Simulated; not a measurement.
## In: geometry relaxation

- system: In (Im-3m, 1 atom in the cell)
- method: DFT, PBE, PAW with the program's default frozen-core files, scalar-relativistic, no spin polarisation

The structure was built on a prototype by a generator; it need not be a known phase. It belongs to a series of runs on one base structure; here: cell relaxed at zero pressure. Figures and captions count atoms from 1; the log counts them from 0 in places.

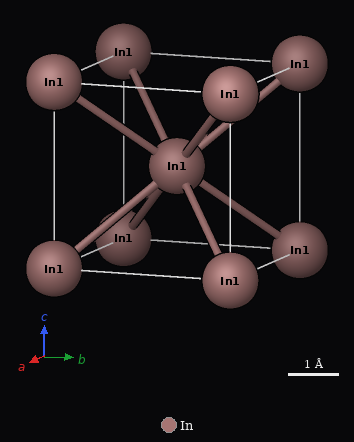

*The structure as given in the input (ball-and-stick view of the cell 2 times as large as that of the calculation, set on its symmetry axes, seen slightly off an axis; atoms are numbered from 1 in the order of the input).*

Summary

```json
{"quantity": "outcome", "value": "converged"}
{"quantity": "space group (tolerance 0.01 Å)", "value": "Im-3m (229)"}
{"quantity": "electrons treated", "value": "13"}
{"quantity": "free energy", "value": "−5597.8366 eV"}
{"quantity": "Fermi energy", "value": "9.456 eV"}
{"quantity": "pressure", "value": "0.00 GPa"}
{"quantity": "final volume", "value": "27.77 Å³"}
{"quantity": "largest force (length of the vector) at the end", "value": "under 0.001 eV/Å"}
{"quantity": "final cell", "value": "a = 3.304 Å, b = 3.304 Å, c = 3.304 Å, α = 109.47°, β = 109.47°, γ = 109.47°"}
{"quantity": "hardware", "value": "1 thread of AMD EPYC (Zen 3), 64 GiB of memory available, shared host"}
{"quantity": "wall time", "value": "10 s"}
{"quantity": "peak memory", "value": "0.44 GiB"}
```

The input
```yaml
crystal:
  lattice:
    - [-1.9018218905, 1.9018218905, 1.9018218905]
    - [1.9018218905, -1.9018218905, 1.9018218905]
    - [1.9018218905, 1.9018218905, -1.9018218905]
  atoms:
    - { symbol: In, position: [0.0, 0.0, 0.0] }
kpoints:
  mp_grid: { grid: [19, 19, 19] }
scf:
  occupations: { method: fermi_dirac, width: 0.05 }
hamiltonian:
  xc: pbe
  pseudopotentials: { kind: paw }
output:
  forces: true
  stress: true
  write_density: true
  write_potential: true
  elf: true
  volumetric_format: npy
relax:
  f_tol: 0.005
  max_steps: 40
  cell: {}
```

Run as:
```bash
dft run input.yaml --threads 1 --pin off --max-ram 3584MiB --backend cpu --events-out ev --progress --plain --runs-dir out
```

Log
```
Engine: dft, x86_64-unknown-linux-gnu
Pseudopotentials: kind: paw
Pseudopotential: In, paw, valence charge 13, recommended cutoff 420 eV (normal), In.paw
Functional definition: PBE
  parameter kappa = 0.804
  parameter beta = 0.06672455060314922
  exchange = pbe_x(kappa = kappa, mu = beta*pi^2/3)
  correlation = pbe_c(beta = beta)
Crystal: 1 atoms, lattice volume = 27.515 Å³
Basis set: ecut = 420 eV, 555 PW (Γ), exchange–correlation on 48×48×48 points (8 copies of the dense FFT grid, shifted against one another)
Bands: 11, of which v1, the nominal top of the filled ones, is band 7 counted from 1 (6 counted from 0)
Symmetry: 48 space group operations
Space group: Im-3m (ITA 229), of the structure as read, at distance tolerance 3.0e-5 Å
k-points: 220 of 6859
Non-local potential: In, projectors of the file, l = 0: 2, l = 1: 2, l = 2: 2, l = 3: 2
PAW form: soft (Blöchl's): semilocal exchange-correlation on the pseudo side does not see the compensation charge
PAW one-centre angular grid: In, 590 points (default); XC on 64 Gauss nodes
Initial density: superposition of atomic densities (neutral atoms: chi_scale 0, normalization atom), corrected by the library's trained network
Initial wavefunctions: pseudopotential atomic-orbital guess
Functional: x = pbe(κ = 0.804, μ = 0.2195149727645171), c = pbe(β = 0.06672455060314922)
SCF iter   1: F=—  HF=-5597.836760 eV  |F-HF|=—  |Δ(HF+E_count)|=         —  Δρ=7.32e-4  dr2=8.26e-5  ethr=1.77e-3  ⟨swp⟩=5.7  Hψ=14540  notcnv=0
preconditioner: auto → Kerker (q_TF=auto, 2.408 Å⁻¹)  [metal: Δε(μ)=0.024 eV  Ē_g=19.564 eV  σ=0.050 eV  W_gap=0.12  n_scr=12 (ndim 8)  ℏωp=25.5 eV  f_vac=0.000  D(μ)=0.52/eV (n_scr^D=0)]
SCF iter   2: F=—  HF=-5597.836326 eV  |F-HF|=—  |Δ(HF+E_count)|=   4.34e-4  Δρ=3.81e-4  dr2=3.64e-5  ethr=6.36e-7  ⟨swp⟩=2.1  Hψ=5408  notcnv=0
SCF iter   3: F=—  HF=-5597.836344 eV  |F-HF|=—  |Δ(HF+E_count)|=   1.79e-5  Δρ=3.07e-4  dr2=1.23e-5  ethr=2.80e-7  ⟨swp⟩=2.0  Hψ=3772  notcnv=0  defer=3
SCF iter   4: F=—  HF=-5597.836338 eV  |F-HF|=—  |Δ(HF+E_count)|=   5.64e-6  Δρ=1.44e-4  dr2=2.78e-6  ethr=9.44e-8  ⟨swp⟩=2.0  Hψ=3485  notcnv=0  defer=3
SCF iter   5: F=—  HF=-5597.836338 eV  |F-HF|=—  |Δ(HF+E_count)|=   5.74e-7  Δρ=1.22e-4  dr2=2.31e-6  ethr=2.14e-8  ⟨swp⟩=2.0  Hψ=3772  notcnv=0
SCF iter   6: F=—  HF=-5597.836337 eV  |F-HF|=—  |Δ(HF+E_count)|=   9.91e-7  Δρ=7.00e-5  dr2=7.26e-7  ethr=1.77e-8  ⟨swp⟩=2.0  Hψ=3451  notcnv=0  defer=1
SCF iter   7: F=—  HF=-5597.836336 eV  |F-HF|=—  |Δ(HF+E_count)|=   4.05e-7  Δρ=2.67e-5  dr2=1.00e-7  ethr=5.58e-9  ⟨swp⟩=2.3  Hψ=3647  notcnv=0  defer=1
SCF iter   8: F=-5597.836336 eV  HF=-5597.836336 eV  |F-HF|=8.56e-9  |Δ(HF+E_count)|=   6.31e-8  Δρ=7.08e-6  dr2=6.65e-9  ethr=7.69e-10  ⟨swp⟩=7.6  Hψ=12059  notcnv=0
SCF 1 converged in 8 iterations: F = -5597.836336 eV  dr2 = 6.65e-9
  greatest PAW one-centre occupation: 0.982 electrons in one spin orbital (limit 2), on the In atom at site 0 (counted from 0), in its partial waves of l = 2
relax step   1: F+E_penalty+E_count = -5597.83633634 eV  Δ(F+E_penalty+E_count) = +0.000e0 eV  max|allowed force component| = 0.000e0 eV/Å  Δτ_max = 0.0000 Å  P = +0.328 GPa  Ω = 27.515 Å³  (8 SCF iters, dr2 threshold 1.00e-7 eV, accepted)
Crystal: 1 atoms, lattice volume = 27.711 Å³
Initial density: handed on by an earlier stage of this run
Initial wavefunctions: those handed on with the density
iter 1 solved again at ethr=2.38e-8 eV; its pass at ethr=3.10e-3 eV (dr2=3.10e-6 eV) is discarded
SCF iter   1: F=—  HF=-5597.836534 eV  |F-HF|=—  |Δ(HF+E_count)|=         —  Δρ=1.26e-4  dr2=5.73e-6  ethr=2.38e-8  ⟨swp⟩=3.0  Hψ=21237  notcnv=0
preconditioner: auto → Kerker (q_TF=auto, 2.405 Å⁻¹)  [metal: Δε(μ)=0.014 eV  Ē_g=19.537 eV  σ=0.050 eV  W_gap=0.07  n_scr=12 (ndim 8)  ℏωp=25.4 eV  f_vac=0.000  D(μ)=0.52/eV (n_scr^D=0)]
SCF iter   2: F=—  HF=-5597.836533 eV  |F-HF|=—  |Δ(HF+E_count)|=   1.20e-6  Δρ=8.49e-5  dr2=2.17e-6  ethr=2.38e-8  ⟨swp⟩=2.0  Hψ=3836  notcnv=0
SCF iter   3: F=—  HF=-5597.836533 eV  |F-HF|=—  |Δ(HF+E_count)|=   4.30e-7  Δρ=1.93e-5  dr2=1.33e-7  ethr=1.67e-8  ⟨swp⟩=2.0  Hψ=3448  notcnv=0
SCF iter   4: F=-5597.836533 eV  HF=-5597.836533 eV  |F-HF|=2.41e-9  |Δ(HF+E_count)|=   1.68e-8  Δρ=3.96e-6  dr2=3.07e-9  ethr=7.69e-10  ⟨swp⟩=7.3  Hψ=10984  notcnv=0
SCF 2 converged in 4 iterations: F = -5597.836533 eV  dr2 = 3.07e-9
relax step   2: F+E_penalty+E_count = -5597.83653264 eV  Δ(F+E_penalty+E_count) = -1.963e-4 eV  max|allowed force component| = 0.000e0 eV/Å  Δτ_max = 0.0000 Å  P = +0.077 GPa  Ω = 27.711 Å³  energy of the carried Pulay correction = -5.050e-5 eV  (4 SCF iters, dr2 threshold 1.00e-7 eV, accepted)
Crystal: 1 atoms, lattice volume = 27.772 Å³
iter 1 solved again at ethr=2.51e-9 eV; its pass at ethr=3.10e-3 eV (dr2=3.27e-7 eV) is discarded
SCF iter   1: F=—  HF=-5597.836532 eV  |F-HF|=—  |Δ(HF+E_count)|=         —  Δρ=3.91e-5  dr2=6.08e-7  ethr=2.51e-9  ⟨swp⟩=3.0  Hψ=21173  notcnv=0
preconditioner: auto → Kerker (q_TF=auto, 2.404 Å⁻¹)  [metal: Δε(μ)=0.014 eV  Ē_g=19.522 eV  σ=0.050 eV  W_gap=0.07  n_scr=12 (ndim 8)  ℏωp=25.4 eV  f_vac=0.000  D(μ)=0.52/eV (n_scr^D=0)]
SCF iter   2: F=—  HF=-5597.836532 eV  |F-HF|=—  |Δ(HF+E_count)|=   7.87e-8  Δρ=2.63e-5  dr2=2.28e-7  ethr=2.51e-9  ⟨swp⟩=2.0  Hψ=3840  notcnv=0
SCF iter   3: F=—  HF=-5597.836532 eV  |F-HF|=—  |Δ(HF+E_count)|=   4.31e-8  Δρ=6.74e-6  dr2=1.63e-8  ethr=1.75e-9  ⟨swp⟩=2.0  Hψ=3511  notcnv=0
SCF iter   4: F=-5597.836532 eV  HF=-5597.836532 eV  |F-HF|=2.16e-10  |Δ(HF+E_count)|=   1.74e-9  Δρ=1.20e-6  dr2=2.78e-10  ethr=1.14e-10  ⟨swp⟩=7.0  Hψ=10518  notcnv=0
SCF 3 converged in 4 iterations: F = -5597.836532 eV  dr2 = 2.78e-10
relax step   3: F+E_penalty+E_count = -5597.83653200 eV  Δ(F+E_penalty+E_count) = +6.409e-7 eV  max|allowed force component| = 0.000e0 eV/Å  Δτ_max = 0.0000 Å  P = +0.002 GPa  Ω = 27.772 Å³  energy of the carried Pulay correction = -6.608e-5 eV  (4 SCF iters, dr2 threshold 1.49e-8 eV, accepted)
Initial wavefunctions: pseudopotential atomic-orbital guess (no wavefunctions were taken with the density)
iter 1 solved again at ethr=5.90e-8 eV; its pass at ethr=3.10e-3 eV (dr2=7.67e-6 eV) is discarded
SCF iter   1: F=—  HF=-5597.836598 eV  |F-HF|=—  |Δ(HF+E_count)|=         —  Δρ=2.05e-5  dr2=1.67e-8  ethr=5.90e-8  ⟨swp⟩=3.5  Hψ=21946  notcnv=0
preconditioner: auto → Kerker (q_TF=auto, 2.404 Å⁻¹)  [metal: Δε(μ)=0.014 eV  Ē_g=19.521 eV  σ=0.050 eV  W_gap=0.07  n_scr=12 (ndim 8)  ℏωp=25.4 eV  f_vac=0.000  D(μ)=0.52/eV (n_scr^D=0)]
SCF iter   2: F=—  HF=-5597.836598 eV  |F-HF|=—  |Δ(HF+E_count)|=   5.88e-7  Δρ=1.00e-5  dr2=3.76e-9  ethr=1.29e-10  ⟨swp⟩=2.0  Hψ=3678  notcnv=0
SCF iter   3: F=—  HF=-5597.836598 eV  |F-HF|=—  |Δ(HF+E_count)|=   5.73e-8  Δρ=2.15e-6  dr2=4.65e-10  ethr=2.89e-11  ⟨swp⟩=2.9  Hψ=3844  notcnv=0
SCF iter   4: F=-5597.836598 eV  HF=-5597.836598 eV  |F-HF|=2.27e-11  |Δ(HF+E_count)|=   1.72e-9  Δρ=2.18e-7  dr2=9.77e-12  ethr=1.00e-12  ⟨swp⟩=4.5  Hψ=10846  notcnv=0
SCF 4 converged in 4 iterations: F = -5597.836598 eV  dr2 = 9.77e-12
relax step   4: F+E_penalty+E_count = -5597.83659848 eV  Δ(F+E_penalty+E_count) = -6.648e-5 eV  max|allowed force component| = 0.000e0 eV/Å  Δτ_max = 0.0000 Å  P = +0.001 GPa  Ω = 27.772 Å³  stress off target by 8.68e-4 GPa  SCF on the basis re-selected at this cell (its energy is not comparable with the rows above)  (4 SCF iters)
```

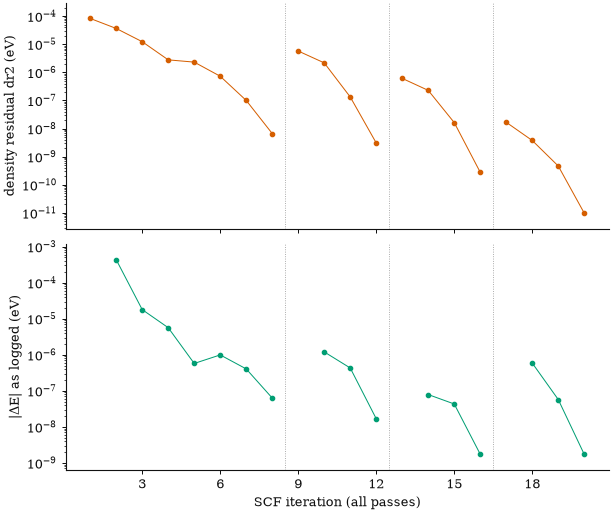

*Convergence of the self-consistent field: density residual dr2 and size of the energy change against the SCF iteration. The dotted lines part the SCF passes of the relaxation: geometry steps, rejected trials and re-solves on a re-selected basis.*

The passes take 8, 4, 4 and 4 iterations.

```
basis re-selected at this cell: Δ(F+E_penalty+E_count) = -6.648e-5 eV, ΔP = -0.001 GPa vs the last step (what re-selecting the basis moved, of the pressure what is left beyond the Pulay correction that the steps carried, after the strain that the cell walked since its last selection, with what the two solves' SCF thresholds leave and, on support functions, any second-order correction that the steps lacked; it is no measure of the basis error at this ecutwfc). This SCF's stress stands 8.68e-4 GPa from its target on what of the cell is left free (relax.cell.stress_tol is 5.00e-2 GPa) and its largest allowed force component is 0.00e0 eV/Å (relax.f_tol is 5.00e-3 eV/Å): within both
SCF converged after 4 iterations
Free energy (F): -5597.836598 eV
Harris-Foulkes:  -5597.836598 eV  (|F-HF|=2.27e-11)
Internal energy: -5597.832345 eV  (E = F + TS)
E sigma→0 (E₀):  -5597.834472 eV
Entropy (-TS):   -0.004253 eV (-4.253 meV/atom)
Fermi energy:    9.455946 eV
--- Per-component energies (eV) ---
  E_band       = -33.208692
  E_kinetic    = 240.723402
  E_local      = -1110.882533  (includes V_loc(G=0)·N_el)
  E_nonlocal   = 365.985831
  E_hartree    = 434.580903
  E_xc         = -215.823623
  E_vxc        = -99.707169  (∫ρ·V_xc dr)
  E_paw        = -4151.846257  (= ΣΔE_a)
  E_vpaw       = -298.489988  (= ΣTr[D̂ρ^β])
  E_aug_tail   = 0.000026  (compensation charges beyond the density's cutoff)
  E_ewald      = -1160.570094
  E_smearing   = -0.004253  (= −TS)
  E_closure    = 0.000000  (closes the sum)
  Σ components = -5597.836598   (vs F -5597.836598, Δ=0.00e0)
--- Forces (eV/Å), atoms counted from 1 ---
  atom   1  In     0.00000000    -0.00000000     0.00000000
  max |Σ_I F_I| component: 1.68e-30 eV/Å
--- Stress (GPa, compression-positive) ---
        0.000868      -0.000000      -0.000000
       -0.000000       0.000868       0.000000
       -0.000000       0.000000       0.000868
  P = ⅓ Tr σ = 0.0009 GPa (0.009 kbar)
--- Band table (eV; the first three rows and the last of 220) ---
  k-point 0: bands = ["-5.1771", "-5.1771", "-5.1771", "-4.9389", "-4.9389", "0.3066", "19.9200", "19.9200", "19.9200", "22.2537", "22.2537"]
  k-point 1: bands = ["-5.1796", "-5.1745", "-5.1671", "-4.9416", "-4.9390", "0.3678", "19.2855", "19.6163", "19.7895", "21.6892", "21.9579"]
  k-point 2: bands = ["-5.1870", "-5.1677", "-5.1380", "-4.9493", "-4.9393", "0.5519", "17.7884", "18.9257", "19.4080", "21.0785", "21.4182"]
  k-point 219: bands = ["-5.2601", "-5.2578", "-4.8307", "-4.8307", "-4.8295", "9.6017", "10.7492", "10.7492", "11.0074", "14.6438", "14.8634"]
--- Relaxed structure (3 steps of the walk, 3 accepted, 1 SCFs on fresh bases) ---
  F+E_penalty+E_count = -5597.83659848 eV   max|allowed force component| = 0.000e0 eV/Å   (the final SCF, on the basis selected at the relaxed cell)
  cell:  # Å, volume = 27.7723 Å³
    - [-1.907730633138522, 1.907730633138522, 1.907730633138522]
    - [1.907730633138522, -1.907730633138522, 1.907730633138522]
    - [1.907730633138522, 1.907730633138522, -1.907730633138522]
  atoms:
    - { symbol: In, position: [0.0, 0.0, 0.0] }
```

File rho_z.tsv
```
# z_ang	rho[e/angstrom^3]
# format = dft-planar-average/11
# lattice	-1.907730633	1.907730633	1.907730633
# lattice	1.907730633	-1.907730633	1.907730633
# lattice	1.907730633	1.907730633	-1.907730633
# sites	1
# site	49	0.000000000	0.000000000	0.000000000
0.000000	1.148370e0
0.137679	1.099880e0
0.275357	9.688306e-1
0.413036	7.905090e-1
0.550714	6.042295e-1
0.688393	4.400582e-1
0.826072	3.137265e-1
0.963750	2.272153e-1
1.101429	1.729408e-1
1.239107	1.402422e-1
1.376786	1.209148e-1
1.514465	1.106537e-1
1.652143	1.074619e-1
1.789822	1.106537e-1
1.927500	1.209148e-1
2.065179	1.402422e-1
2.202858	1.729408e-1
2.340536	2.272153e-1
2.478215	3.137265e-1
2.615893	4.400582e-1
2.753572	6.042295e-1
2.891251	7.905090e-1
3.028929	9.688306e-1
3.166608	1.099880e0
```

File v_z.tsv
```
# z_ang	v_es[eV]	v_tot[eV]
# format = dft-planar-average/11
# xc	pbe
# density_cutoff_ev	1680
# datasets	In=:simpson_from_first_knot:soft
# lattice	-1.907730633	1.907730633	1.907730633
# lattice	1.907730633	-1.907730633	1.907730633
# lattice	1.907730633	1.907730633	-1.907730633
# sites	1
# site	49	0.000000000	0.000000000	0.000000000
0.000000	-1.322811e0	-1.398063e1
0.137679	-1.145135e0	-1.370921e1
0.275357	-6.026272e-1	-1.288777e1
0.413036	3.164967e-1	-1.151355e1
0.550714	1.595619e0	-9.627311e0
0.688393	3.167275e0	-7.341507e0
0.826072	4.913075e0	-4.847385e0
0.963750	6.663463e0	-2.416129e0
1.101429	8.204792e0	-3.410568e-1
1.239107	9.340006e0	1.173350e0
1.376786	1.003620e1	2.120743e0
1.514465	1.041487e1	2.637213e0
1.652143	1.053926e1	2.803114e0
1.789822	1.041487e1	2.637213e0
1.927500	1.003620e1	2.120743e0
2.065179	9.340006e0	1.173350e0
2.202858	8.204792e0	-3.410568e-1
2.340536	6.663463e0	-2.416129e0
2.478215	4.913075e0	-4.847385e0
2.615893	3.167275e0	-7.341507e0
2.753572	1.595619e0	-9.627311e0
2.891251	3.164967e-1	-1.151355e1
3.028929	-6.026272e-1	-1.288777e1
3.166608	-1.145135e0	-1.370921e1
```

Trajectory as extended XYZ (Å, eV, eV/Å), 4 frames, from step=1 to step=4
```
1
Lattice="-1.9018 1.9018 1.9018 1.9018 -1.9018 1.9018 1.9018 1.9018 -1.9018" Properties=species:S:1:pos:R:3:forces:R:3 step=1 energy=-5597.83634 pressure_GPa=0.33
In    0.0000    0.0000    0.0000    0.0000   0.0000   0.0000
1
Lattice="-1.9063 1.9063 1.9063 1.9063 -1.9063 1.9063 1.9063 1.9063 -1.9063" Properties=species:S:1:pos:R:3:forces:R:3 step=2 energy=-5597.83653 pressure_GPa=0.08
In    0.0000    0.0000    0.0000    0.0000   0.0000   0.0000
1
Lattice="-1.9077 1.9077 1.9077 1.9077 -1.9077 1.9077 1.9077 1.9077 -1.9077" Properties=species:S:1:pos:R:3:forces:R:3 step=3 energy=-5597.83653 pressure_GPa=0.00
In    0.0000    0.0000    0.0000    0.0000   0.0000   0.0000
1
Lattice="-1.9077 1.9077 1.9077 1.9077 -1.9077 1.9077 1.9077 1.9077 -1.9077" Properties=species:S:1:pos:R:3:forces:R:3 step=4 energy=-5597.83660 pressure_GPa=0.00
In    0.0000    0.0000    0.0000    0.0000   0.0000   0.0000
```

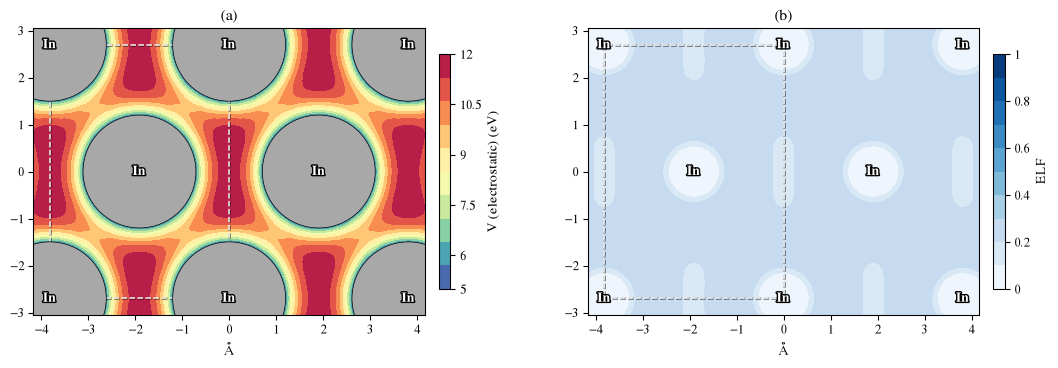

*(a) electrostatic potential energy of an electron; (b) ELF on the (110) plane of the conventional cell. Grey discs, where drawn, cover atomic cores.*

Atoms in the plane: In. In–In (3.30 Å): the ELF is about 0.30 at the midpoint; no shared electron pair. Outside the cores the potential energy rises away from the atoms and is highest about 2.0 Å from the nearest atoms; outside the discs it spans about 6 eV, and its zero is arbitrary. The fields are those of the smooth PAW valence density.

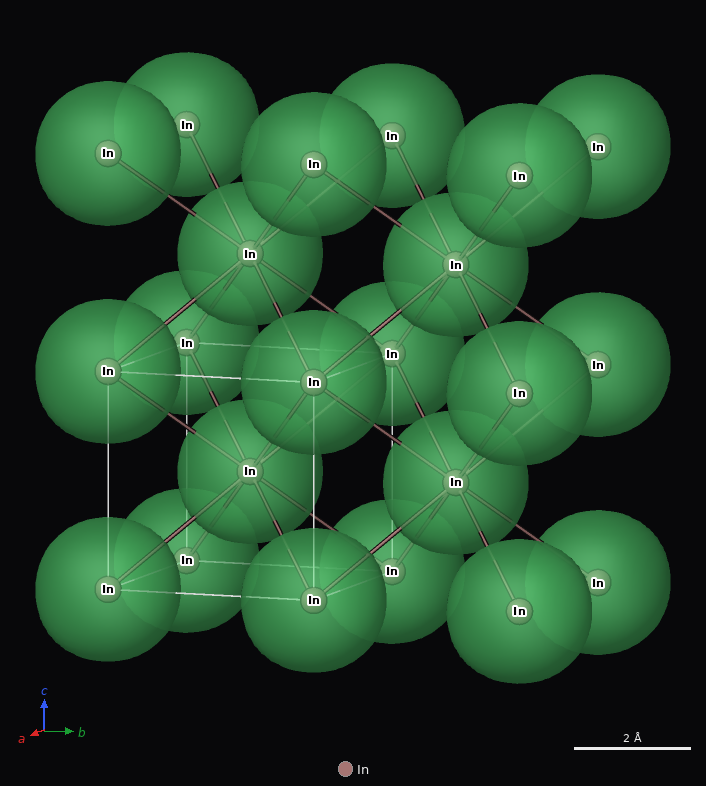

*Isosurface of the valence charge density (pseudo) at 0.2 e/Å³ (green), seen slightly off an axis. Sticks mark near contacts. The outline is the cell set on symmetry axes.*

At this value the density breaks into separate islands; it holds about 85 % of the electrons treated as valence (semicore included). It is pinched off along the In–In (3.30 Å) contacts. On the grid the lowest density along these lines, outside the cores, is 0.13 e/Å³ (In–In, 3.30 Å).
